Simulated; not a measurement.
# Si5Pb11C4: random occupations of a lattice, part 2 of 3

Aim: for Si5Pb11C4, place the elements on a lattice in several ways and compare the relaxed cells.

DFT PBE, scalar-relativistic, plane waves, PAW.

## (5) Single point of the final cell

The relaxation was cut short, so this is its last accepted step.

The input, input.yaml:

```yaml
crystal:
  lattice:
    - [2.92761, 3.851138, 4.997694]
    - [-2.576097, -3.896205, 4.772243]
    - [8.498167, -7.984299, 2.689687]
  atoms:
    - { symbol: C, position: [0.9075428451, 0.1101882425, 0.0800245013] }
    - { symbol: C, position: [0.2965820076, 0.7188122845, 0.4539702967] }
    - { symbol: C, position: [0.8191769907, 0.9880863334, 0.3524380068] }
    - { symbol: C, position: [0.3521180118, 0.7834072465, 0.3466042355] }
    - { symbol: Si, position: [0.4627383961, 0.8650826087, 0.1985650686] }
    - { symbol: Si, position: [0.8038242564, 0.4360858047, 0.5437858499] }
    - { symbol: Si, position: [0.9233552407, 0.5871677631, 0.1952670016] }
    - { symbol: Si, position: [0.7904722389, 0.8040798912, 0.4949697955] }
    - { symbol: Si, position: [0.8052054789, 0.9183815605, 0.2129984852] }
    - { symbol: Pb, position: [0.2425413759, 0.820751546, 0.6319073921] }
    - { symbol: Pb, position: [0.9665631007, 0.4405979262, 0.7709558862] }
    - { symbol: Pb, position: [0.6698578205, 0.8783632837, 0.708187591] }
    - { symbol: Pb, position: [0.2902446805, 0.6533783316, 0.0617049693] }
    - { symbol: Pb, position: [0.5097265075, 0.36335797, 0.7414277576] }
    - { symbol: Pb, position: [0.9344540279, 0.9318120528, 0.9330744777] }
    - { symbol: Pb, position: [0.2529647574, 0.1824346409, 0.0384856972] }
    - { symbol: Pb, position: [0.6479723361, 0.3096832568, 0.3521362525] }
    - { symbol: Pb, position: [0.208230411, 0.3517970493, 0.5387778501] }
    - { symbol: Pb, position: [0.7375797551, 0.4283650549, 0.031274465] }
    - { symbol: Pb, position: [0.12758684, 0.1741245885, 0.3162495964] }
basis:
  ecutwfc: 420
kpoints:
  mp_grid: { grid: [5, 5, 3] }
hamiltonian:
  xc: pbe
scf:
  occupations: { method: gaussian, width: 0.1 }
  n_extra_bands: 10
output:
  forces: true
  stress: true
  eigenvalues: true
  populations: true
  dos:
    method: { smearing: { sigma: 0.1, scheme: gaussian } }
    projected: true
    de: 0.02
  write_density: true
  write_potential: true
  elf: true
  volumetric_format: npy
```

Run with:

```console
dft run input.yaml --threads 4 --pin off --max-ram 9216MiB --backend cpu --events-out ev --progress --plain --runs-dir out
```

Standard output, shortened:

```text
Warning: RAYON_NUM_THREADS=4 ignored (pool sized by the plan → 4); use --threads N
scf.n_extra_bands = 10 over 95 filled bands (N_el = 190.0): the run solves 105 bands
[...]
Pseudopotentials: kind: paw
Pseudopotential: C, paw, valence charge 4, recommended cutoff 420 eV (normal), C.paw
Pseudopotential: Si, paw, valence charge 4, recommended cutoff 420 eV (normal), Si.paw
Pseudopotential: Pb, paw, valence charge 14, recommended cutoff 420 eV (normal), Pb.paw
[...]
     0      C      4.7948
     1      C      4.3302
     2      C      4.8490
     3      C      4.2951
     4     Si      3.8507
     5     Si      4.1774
     6     Si      4.1965
     7     Si      3.6019
     8     Si      3.3771
     9     Pb     13.7785
    10     Pb     13.9806
    11     Pb     13.9489
    12     Pb     13.9426
    13     Pb     13.9140
    14     Pb     13.7356
    15     Pb     13.8117
    16     Pb     13.6574
    17     Pb     13.7472
    18     Pb     13.7233
    19     Pb     13.5371
  spilling = 0.003949 (of n_electrons = 190.000000)
```

Run time: 99 s. Hardware: 4 threads of Arm Neoverse V2, shared host; peak memory 2.5 GiB.

Per atom:

```
atom  Löwdin electrons
  C1              4.79
  C2              4.33
  C3              4.85
  C4              4.30
 Si5              3.85
 Si6              4.18
 Si7              4.20
 Si8              3.60
 Si9              3.38
Pb10             13.78
Pb11             13.98
Pb12             13.95
Pb13             13.94
Pb14             13.91
Pb15             13.74
Pb16             13.81
Pb17             13.66
Pb18             13.75
Pb19             13.72
Pb20             13.54
```

The Löwdin counts miss 0.75 of the 190 electrons, which the atomic orbitals do not span, so they are no charges.

From dos.tsv and pdos.tsv, broadened by 0.1 eV: states an atom by window (eV from the Fermi level), up to where the solved bands end:

| from | to | total | Pb 6p | Si 3p | C 2p | Pb 6s | Si 3s |
| --- | --- | --- | --- | --- | --- | --- | --- |
| -8 | -7 | 0.392 | 0.032 | 0.026 | 0.035 | 0.258 | 0.030 |
| -7 | -6 | 0.207 | 0.019 | 0.027 | 0.016 | 0.094 | 0.036 |
| -6 | -5 | 0.158 | 0.021 | 0.030 | 0.029 | 0.027 | 0.038 |
| -5 | -4 | 0.202 | 0.046 | 0.040 | 0.067 | 0.017 | 0.019 |
| -4 | -3 | 0.413 | 0.116 | 0.083 | 0.146 | 0.029 | 0.022 |
| -3 | -2 | 0.478 | 0.213 | 0.100 | 0.115 | 0.024 | 0.013 |
| -2 | -1 | 0.543 | 0.274 | 0.124 | 0.086 | 0.033 | 0.011 |
| -1 | 0 | 0.503 | 0.261 | 0.115 | 0.065 | 0.037 | 0.009 |
| 0 | 1 | 0.353 | 0.215 | 0.059 | 0.029 | 0.025 | 0.010 |

The projections are the largest ones alone and need not add up to the total; deeper states lie under the table's range.

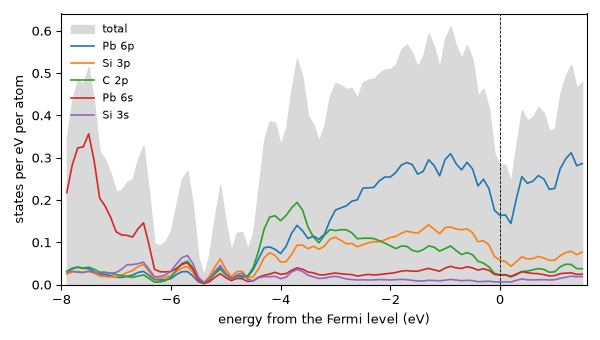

Total and projected density of states; the dashed line is the Fermi level, which lies in the gap where there is one.

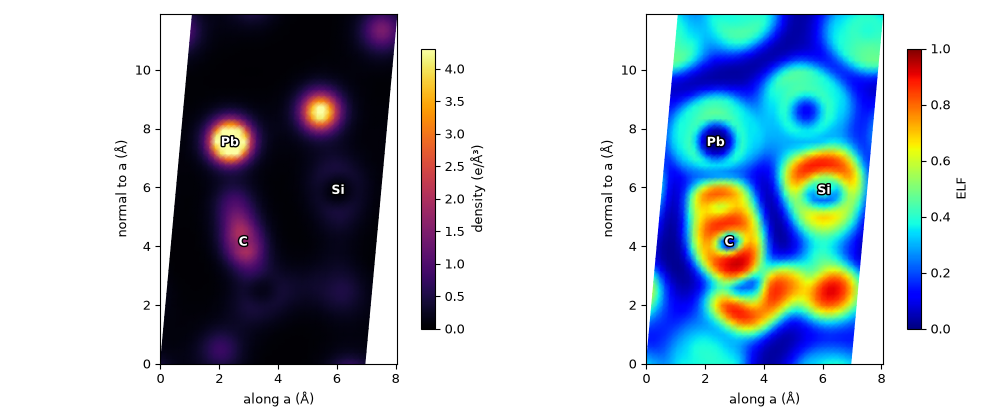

Density (left) and ELF (right) in a lattice plane of the grid's cell (edges 6.96 and 11.97 Å, at 0.804 of the third edge), which holds C and Si and Pb. Only atoms in the plane are labelled; the density scale stops at 4.31 e/Å³. Both are smooth fields of the valence electrons: close to the nuclei they are not physical.

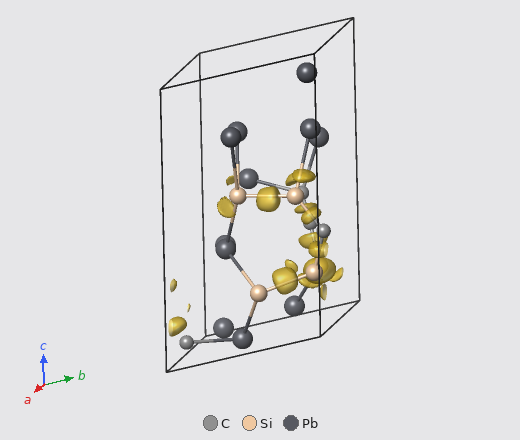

Surface of ELF = 0.85, drawn in one cell.

Maxima of ELF outside the ion cores: 0.95 on the Si–Si line, 1.0 Å from Si; 0.94 on the C–Si line, 0.8 Å from C; 0.92 in the shell around Si, 0.9 Å from Si.

## (6) Changing settings: symmetry.detect false

input.yaml, as its differences from that of step 5:

```diff
@@ -26,2 +26,3 @@
     - { symbol: Pb, position: [0.12758684, 0.1741245885, 0.3162495964] }
+  symmetry: { detect: false }
 basis:
@@ -34,15 +35,5 @@
   occupations: { method: gaussian, width: 0.1 }
-  n_extra_bands: 10
 output:
   forces: true
+  eigenvalues: true
   stress: true
-  eigenvalues: true
-  populations: true
-  dos:
-    method: { smearing: { sigma: 0.1, scheme: gaussian } }
-    projected: true
-    de: 0.02
-  write_density: true
-  write_potential: true
-  elf: true
-  volumetric_format: npy
```

Run with:

```console
dft run input.yaml --threads 4 --pin off --max-ram 9216MiB --backend cpu --events-out ev --progress --plain --runs-dir out
```

Standard output:

```text
Warning: RAYON_NUM_THREADS=4 ignored (pool sized by the plan → 4); use --threads N
Engine: dft, aarch64-unknown-linux-gnu
Pseudopotentials: kind: paw
Pseudopotential: C, paw, valence charge 4, recommended cutoff 420 eV (normal), C.paw
Pseudopotential: Si, paw, valence charge 4, recommended cutoff 420 eV (normal), Si.paw
Pseudopotential: Pb, paw, valence charge 14, recommended cutoff 420 eV (normal), Pb.paw
Functional definition: PBE
  parameter kappa = 0.804
  parameter beta = 0.06672455060314922
  exchange = pbe_x(kappa = kappa, mu = beta*pi^2/3)
  correlation = pbe_c(beta = beta)
Crystal: 20 atoms, lattice volume = 532.010 Å³
Basis set: ecut = 420 eV, 10379 PW (Γ), exchange–correlation on 96×90×160 points (8 copies of the dense FFT grid, shifted against one another)
Bands: 115, of which v1, the nominal top of the filled ones, is band 95 counted from 1 (94 counted from 0)
Symmetry: 1 space group operations
k-points: 38 of 75 (time reversal used)
Non-local potential: C, projectors of the file, l = 0: 2, l = 1: 2, l = 2: 1
Non-local potential: Si, projectors of the file, l = 0: 2, l = 1: 2, l = 2: 2
Non-local potential: Pb, projectors of the file, l = 0: 2, l = 1: 2, l = 2: 2, l = 3: 2
PAW form: soft (Blöchl's): semilocal exchange-correlation on the pseudo side does not see the compensation charge
PAW one-centre angular grid: C, 110 points (default); XC on 64 Gauss nodes
PAW one-centre angular grid: Si, 110 points (default); XC on 64 Gauss nodes
PAW one-centre angular grid: Pb, 590 points (default); XC on 64 Gauss nodes
Initial density: superposition of atomic densities (neutral atoms: chi_scale 0, normalization atom), corrected by the library's trained network
Initial wavefunctions: pseudopotential atomic-orbital guess
Functional: x = pbe(κ = 0.804, μ = 0.2195149727645171), c = pbe(β = 0.06672455060314922)
SCF iter   1: F=—  HF=-135142.329571 eV  |F-HF|=—  |Δ(HF+E_count)|=         —  Δρ=2.64e-3  dr2=8.51e-2  ethr=1.77e-3  ⟨swp⟩=7.4  Hψ=19060  notcnv=0  defer=13
preconditioner: auto → Kerker (q_TF=auto, 2.298 Å⁻¹)  [metal: Δε(μ)=0.009 eV  Ē_g=14.111 eV  σ=0.100 eV  W_gap=0.05  n_scr=114 (ndim 8)  ℏωp=22.2 eV  f_vac=0.009  D(μ)=5.56/eV (n_scr^D=28)]
SCF iter   2: F=—  HF=-135142.330794 eV  |F-HF|=—  |Δ(HF+E_count)|=   1.22e-3  Δρ=1.57e-3  dr2=3.60e-2  ethr=4.48e-5  ⟨swp⟩=1.4  Hψ=5080  notcnv=0  defer=15
SCF iter   3: F=—  HF=-135142.328567 eV  |F-HF|=—  |Δ(HF+E_count)|=   2.23e-3  Δρ=4.46e-4  dr2=3.77e-3  ethr=1.89e-5  ⟨swp⟩=2.0  Hψ=4772  notcnv=0  defer=15
SCF iter   4: F=—  HF=-135142.328437 eV  |F-HF|=—  |Δ(HF+E_count)|=   1.31e-4  Δρ=2.05e-4  dr2=6.46e-4  ethr=1.98e-6  ⟨swp⟩=2.0  Hψ=5380  notcnv=0  defer=15
SCF iter   5: F=—  HF=-135142.328474 eV  |F-HF|=—  |Δ(HF+E_count)|=   3.78e-5  Δρ=8.45e-5  dr2=1.31e-4  ethr=3.40e-7  ⟨swp⟩=2.0  Hψ=5383  notcnv=0  defer=15
SCF iter   6: F=—  HF=-135142.328472 eV  |F-HF|=—  |Δ(HF+E_count)|=   2.30e-6  Δρ=4.51e-5  dr2=2.52e-5  ethr=6.89e-8  ⟨swp⟩=2.0  Hψ=5352  notcnv=0  defer=15
SCF iter   7: F=—  HF=-135142.328530 eV  |F-HF|=—  |Δ(HF+E_count)|=   5.80e-5  Δρ=2.43e-5  dr2=9.81e-6  ethr=1.32e-8  ⟨swp⟩=2.0  Hψ=5423  notcnv=0  defer=15
SCF iter   8: F=—  HF=-135142.328530 eV  |F-HF|=—  |Δ(HF+E_count)|=   8.23e-8  Δρ=7.53e-6  dr2=1.58e-6  ethr=5.16e-9  ⟨swp⟩=2.0  Hψ=5381  notcnv=0  defer=15
SCF iter   9: F=—  HF=-135142.328530 eV  |F-HF|=—  |Δ(HF+E_count)|=   1.70e-7  Δρ=3.32e-6  dr2=2.62e-7  ethr=8.32e-10  ⟨swp⟩=2.0  Hψ=4735  notcnv=0  defer=15
SCF iter  10: F=-135142.328530 eV  HF=-135142.328530 eV  |F-HF|=4.44e-8  |Δ(HF+E_count)|=   3.02e-8  Δρ=2.36e-6  dr2=7.37e-8  ethr=5.26e-11  ⟨swp⟩=12.2  Hψ=21945  notcnv=0
SCF 1 converged in 10 iterations: F = -135142.328530 eV  dr2 = 7.37e-8
SCF converged after 10 iterations
Free energy (F): -135142.328530 eV
Harris-Foulkes:  -135142.328530 eV  (|F-HF|=4.44e-8)
Internal energy: -135142.300321 eV  (E = F + TS)
E sigma→0 (E₀):  -135142.314426 eV
Entropy (-TS):   -0.028209 eV (-1.410 meV/atom)
Fermi energy:    7.891355 eV
--- Per-component energies (eV) ---
  E_band       = -768.222377
  E_kinetic    = 3717.741595
  E_local      = -14529.771311  (includes V_loc(G=0)·N_el)
  E_nonlocal   = 4086.028923
  E_hartree    = 5799.439196
  E_xc         = -2884.662226
  E_vxc        = -1913.211293  (∫ρ·V_xc dr)
  E_paw        = -117425.254978  (= ΣΔE_a)
  E_vpaw       = -3727.893156  (= ΣTr[D̂ρ^β])
  E_aug_tail   = 0.000590  (compensation charges beyond the density's cutoff)
  E_ewald      = -13905.822112
  E_smearing   = -0.028209  (= −TS)
  E_closure    = 0.000000  (closes the sum)
  Σ components = -135142.328530   (vs F -135142.328530, Δ=0.00e0)
--- Forces (eV/Å), atoms counted from 1 ---
  atom   1  C     -0.05010246    -0.06840700     0.05893740
  atom   2  C      0.01034919    -0.11698031     0.03516958
  atom   3  C      0.03023850     0.10235833    -0.03839200
  atom   4  C      0.06592540     0.04431381     0.07488279
  atom   5  Si     0.04205360    -0.01279189     0.10680747
  atom   6  Si    -0.03885569    -0.06461486    -0.00815583
  atom   7  Si     0.00553489     0.08674345     0.02540721
  atom   8  Si    -0.03094170    -0.02705457     0.00090098
  atom   9  Si     0.02310847    -0.11162681    -0.05790092
  atom  10  Pb    -0.07923545    -0.00079953    -0.07533405
  atom  11  Pb    -0.04322901     0.04132098    -0.03246588
  atom  12  Pb     0.00874134     0.21658160    -0.00551021
  atom  13  Pb     0.01171894    -0.03834581    -0.00597209
  atom  14  Pb    -0.00336451    -0.06129183     0.01293202
  atom  15  Pb    -0.03667890     0.00957240     0.03065492
  atom  16  Pb    -0.10961067     0.00812169    -0.11673501
  atom  17  Pb     0.01844976    -0.04127163    -0.03611817
  atom  18  Pb     0.06867119     0.06469788     0.00815189
  atom  19  Pb     0.09082070     0.00451116    -0.02305631
  atom  20  Pb     0.01654177    -0.03516150     0.04572394
  max |Σ_I F_I| component: 1.35e-4 eV/Å
--- Stress (GPa, compression-positive) ---
        0.020266      -0.076691       0.101421
       -0.076691      -0.143013      -0.075832
        0.101421      -0.075832       0.016886
  P = ⅓ Tr σ = -0.0353 GPa (-0.353 kbar)
--- Band table (eV; the first three rows and the last of 38) ---
  k-point 0: bands = ["-9.2097", "-9.1807", "-9.1531", "-9.1357", "-9.1187", "-9.0936", "-9.0895", "-9.0781", "-9.0748", "-9.0625", "-9.0500", "-9.0473", "-9.0409", "-9.0248", "-9.0227", "-9.0135", "-9.0073", "-8.9947", "-8.9755", "-8.9675", "-8.9616", "-8.9551", "-8.9457", "-8.9321", "-8.9300", "-8.9189", "-8.9115", "-8.8981", "-8.8924", "-8.8749", "-8.8714", "-8.8610", "-8.8582", "-8.8470", "-8.8457", "-8.8414", "-8.8290", "-8.8249", "-8.8101", "-8.8077", "-8.8034", "-8.7965", "-8.7923", "-8.7743", "-8.7715", "-8.7686", "-8.7591", "-8.7582", "-8.7485", "-8.7314", "-8.7134", "-8.6962", "-8.6728", "-8.6611", "-8.6340", "-6.4860", "-4.6278", "-3.5667", "-2.8390", "-1.8270", "-1.2991", "-0.8989", "-0.7545", "-0.4673", "-0.3427", "-0.1516", "-0.0143", "0.1134", "0.3349", "0.6588", "1.0486", "1.4748", "2.1805", "2.7461", "3.4139", "3.6504", "4.0357", "4.2112", "4.3595", "4.7603", "4.8522", "5.1715", "5.3135", "5.4885", "5.5900", "5.7299", "5.8148", "6.3166", "6.4338", "6.6373", "6.8226", "7.0691", "7.1016", "7.4140", "7.9606", "8.2183", "8.5102", "8.6858", "9.0231", "9.1619", "9.2220", "9.4329", "10.0117", "10.1894", "10.3166", "10.4882", "10.6181", "10.6949", "10.8445", "11.0576", "11.0927", "11.1735", "11.5984", "11.8141", "12.1751"]
  k-point 1: bands = ["-9.2108", "-9.1808", "-9.1531", "-9.1359", "-9.1180", "-9.0932", "-9.0889", "-9.0793", "-9.0725", "-9.0638", "-9.0500", "-9.0422", "-9.0410", "-9.0288", "-9.0240", "-9.0141", "-9.0057", "-8.9937", "-8.9735", "-8.9687", "-8.9605", "-8.9540", "-8.9504", "-8.9325", "-8.9275", "-8.9202", "-8.9117", "-8.8982", "-8.8911", "-8.8761", "-8.8702", "-8.8659", "-8.8581", "-8.8477", "-8.8448", "-8.8402", "-8.8301", "-8.8250", "-8.8106", "-8.8079", "-8.8025", "-8.7964", "-8.7893", "-8.7763", "-8.7730", "-8.7649", "-8.7592", "-8.7583", "-8.7498", "-8.7316", "-8.7133", "-8.6957", "-8.6728", "-8.6610", "-8.6340", "-6.4858", "-4.6211", "-3.6403", "-2.6895", "-1.8283", "-1.4236", "-0.9358", "-0.7184", "-0.4664", "-0.3909", "-0.2074", "0.0153", "0.2031", "0.4327", "0.5745", "1.0807", "1.5000", "2.1627", "2.7055", "3.3849", "3.6581", "4.0227", "4.2175", "4.4803", "4.6156", "4.9432", "5.1387", "5.3361", "5.3785", "5.7938", "5.8373", "6.0010", "6.1879", "6.3123", "6.5430", "6.7033", "6.9724", "7.3421", "7.5202", "7.7145", "7.9246", "8.3712", "8.7489", "9.1375", "9.1936", "9.4718", "9.5920", "9.8031", "10.0779", "10.3699", "10.3977", "10.5313", "10.8313", "10.9983", "11.1324", "11.3886", "11.4723", "11.6725", "11.8097", "11.9776"]
  k-point 2: bands = ["-9.2207", "-9.1745", "-9.1543", "-9.1404", "-9.1192", "-9.0948", "-9.0859", "-9.0788", "-9.0670", "-9.0622", "-9.0504", "-9.0443", "-9.0374", "-9.0268", "-9.0237", "-9.0091", "-9.0010", "-8.9898", "-8.9812", "-8.9670", "-8.9660", "-8.9449", "-8.9412", "-8.9363", "-8.9302", "-8.9209", "-8.9064", "-8.8983", "-8.8881", "-8.8742", "-8.8709", "-8.8590", "-8.8561", "-8.8462", "-8.8437", "-8.8358", "-8.8295", "-8.8286", "-8.8142", "-8.8053", "-8.8006", "-8.7948", "-8.7913", "-8.7779", "-8.7718", "-8.7670", "-8.7614", "-8.7593", "-8.7456", "-8.7270", "-8.7191", "-8.7015", "-8.6822", "-8.6635", "-8.6486", "-6.4810", "-4.5861", "-3.5346", "-2.7473", "-1.9384", "-1.4622", "-1.1037", "-0.8530", "-0.6304", "-0.3123", "-0.0905", "0.0424", "0.2477", "0.4566", "0.8149", "0.9776", "1.3873", "2.0706", "2.7044", "3.5669", "3.7056", "3.9636", "4.2587", "4.3738", "4.7211", "4.9609", "5.2319", "5.3754", "5.6046", "5.7512", "5.8911", "6.1144", "6.2944", "6.4347", "6.5921", "6.8165", "7.0051", "7.2793", "7.3489", "7.8549", "8.3627", "8.5117", "8.7701", "8.9097", "9.1752", "9.3675", "9.6568", "9.8406", "9.9606", "10.2218", "10.3577", "10.4661", "10.7073", "10.8618", "10.9821", "11.2861", "11.5000", "11.5659", "11.7458", "11.9737"]
  k-point 37: bands = ["-9.2182", "-9.1712", "-9.1507", "-9.1381", "-9.1165", "-9.0993", "-9.0913", "-9.0792", "-9.0718", "-9.0676", "-9.0543", "-9.0406", "-9.0311", "-9.0249", "-9.0178", "-9.0099", "-8.9989", "-8.9848", "-8.9764", "-8.9660", "-8.9558", "-8.9540", "-8.9436", "-8.9370", "-8.9277", "-8.9241", "-8.9102", "-8.9061", "-8.8877", "-8.8752", "-8.8690", "-8.8634", "-8.8596", "-8.8530", "-8.8443", "-8.8371", "-8.8254", "-8.8202", "-8.8179", "-8.8109", "-8.8053", "-8.7964", "-8.7906", "-8.7869", "-8.7738", "-8.7676", "-8.7638", "-8.7517", "-8.7404", "-8.7208", "-8.7139", "-8.7044", "-8.6834", "-8.6594", "-8.6405", "-6.4662", "-4.5618", "-3.4799", "-2.4053", "-2.0479", "-1.8221", "-1.4502", "-0.8135", "-0.6670", "-0.4306", "-0.1712", "0.0347", "0.2421", "0.3820", "0.6397", "1.0854", "1.3391", "2.2645", "3.1040", "3.5168", "3.8909", "4.1250", "4.3615", "4.5606", "4.8368", "5.0444", "5.3228", "5.5151", "5.7692", "6.0091", "6.0930", "6.2405", "6.4183", "6.6746", "6.7955", "6.9485", "7.0550", "7.3366", "7.4794", "7.6659", "8.0442", "8.3025", "8.3919", "8.7547", "8.9950", "9.2282", "9.5194", "9.8453", "9.9762", "10.1046", "10.1752", "10.4506", "10.5573", "10.7438", "10.9072", "10.9730", "11.2923", "11.3978", "11.5011", "11.5541"]
```

It took 63 s on 4 threads of Arm Neoverse V2, shared host; peak memory 2.6 GiB.

| run | ending | energy change | pressure (GPa) | gap (eV) | force (eV/Å) | cycles | time |
| --- | --- | --- | --- | --- | --- | --- | --- |
| step 5 | converged | 0 | 0.0 | 0.00 | 0.22 | 11 | 99 s |
| variant | converged | 0.0 meV/atom | 0.0 | 0.00 | 0.22 | 10 | 63 s |

The changed use of symmetry doesn't alter the result here (within 0.5 meV/atom).

In this step's main run the largest force is 0.22 eV/Å and the pressure 0.0 GPa.

Neighbours within 1.2 times the sum of the covalent radii:

```
atom → neighbour  mean count  mean length (Å)  spread (Å)
           C → C        0.50             1.26        0.00
          C → Si        1.00             1.83        0.02
          C → Pb        1.75             2.42        0.04
          Si → C        0.80             1.83        0.02
         Si → Si        1.20             2.40        0.03
         Si → Pb        2.00             2.89        0.07
          Pb → C        0.64             2.42        0.04
         Pb → Si        0.91             2.89        0.07
         Pb → Pb        3.27             3.36        0.09
```

Coordination numbers: C 2-fold × 1, 3-fold × 1, 4-fold × 2; Si 3-fold × 1, 4-fold × 3, 5-fold × 1; Pb 3-fold × 1, 4-fold × 5, 5-fold × 1, 6-fold × 3, 7-fold × 1.

Angles between such bonds (mean ± spread): 115 ± 20° at C, 108 ± 21° at Si, 99 ± 31° at Pb.

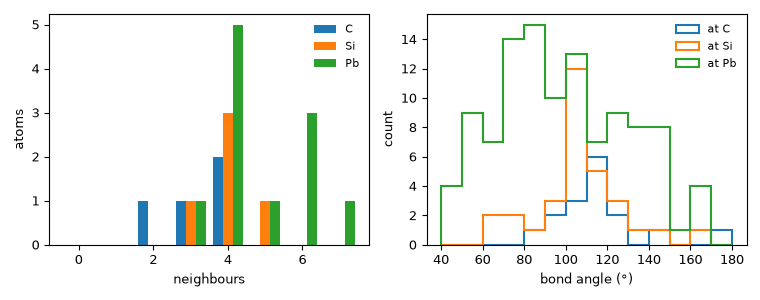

Coordination numbers (left) and bond angles (right) in the final cell.

* formation energy from the elements (eV/atom): 0.552
* volume (Å³/atom): 26.60
* gap on the mesh (eV): 0.00
* mean shift from the ideal sites (Å): 1.41

(Part 2 of 3 ends here.)
